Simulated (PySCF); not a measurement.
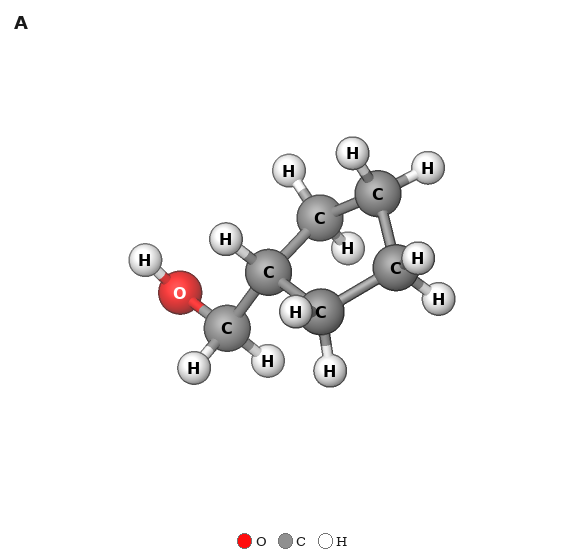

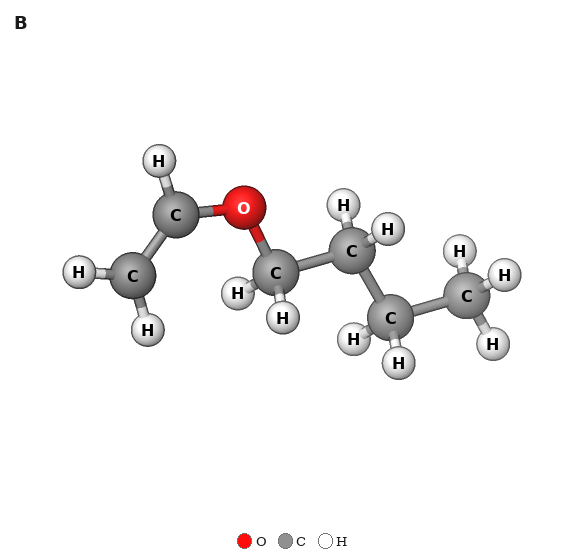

2 stationary structures of one formula. Geometries: GFN2-xTB. Electronic energies: PBE0/pcSseg-1 (PySCF 2.14.0), without zero-point energy. No frequency run is at hand to confirm each as a minimum. Each is one conformer, not always the lowest.

Question: How are they related?

Answer: They are constitutional isomers of C6H12O: A `OCC1CCCC1`, B `C=COCCCC`.

Question: Rank them by energy, lowest first.

Answer: A is lowest; B lies 0.798 eV above it.

Cost: of two timed runs behind this (PBE0/pcSseg-1 NMR shielding; inputs of 19 atoms), the shorter took 23 s of wall time and the longer 32 s, on one thread (processor not recorded).
